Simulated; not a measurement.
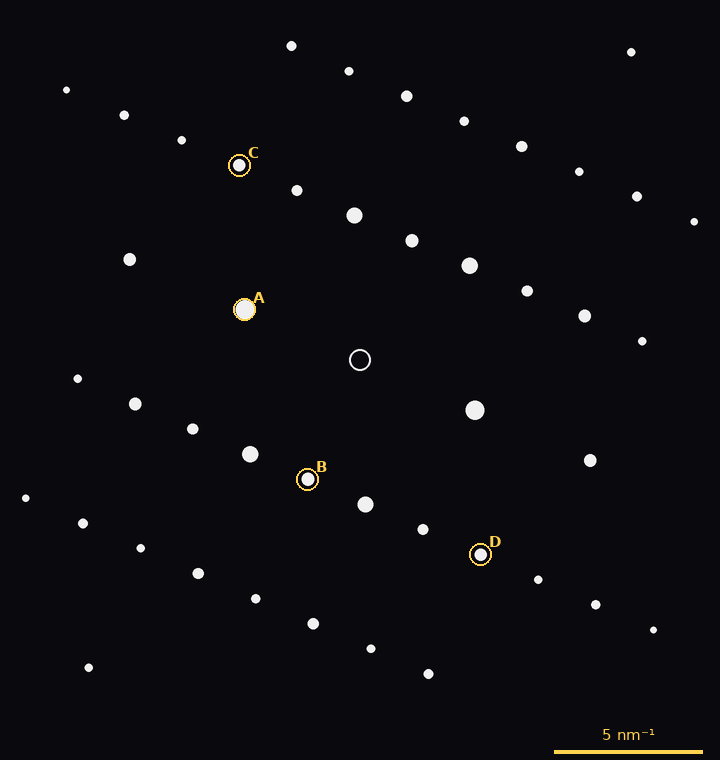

The pattern is a kinematic simulation for 200 kV electrons (no multiple scattering; isotropic B = 0.5 Å²). The zone axis points towards the electron source and the pattern is seen from the source side.

The sample is V, space group P6_3/mmc (No. 194), a = 2.613 Å, c = 4.692 Å (hexagonal axes). Structure: coordinates from a relaxation at fixed volume with DFT PBE, spin-orbit coupling, plane waves, PAW; the starting structure was generated, so it need not be a known form of this composition.

```csv
atom,site,symmetry,x,y,z
V,2d,-6m2,0.3333,0.6667,0.7500
```

Spot A is indexed 0 0 -2 and spot B 0 1 0.

Question: Give hkl for C, D.

Answer: C = (3/2)A − B = 0 -1 -3 (d = 1.287 Å). D = −(3/2)A + B = 0 1 3 (d = 1.287 Å).

Question: Find the zone axis.

Answer: The cross product of A and B is parallel to [100]; every spot obeys hu + kv + lw = 0.

Time and hardware: the PBE fixed-volume relaxation with spin-orbit coupling behind this (2 atoms in its input) took 1.8 min of wall time on 4 threads (processor not recorded). The program was a development build.
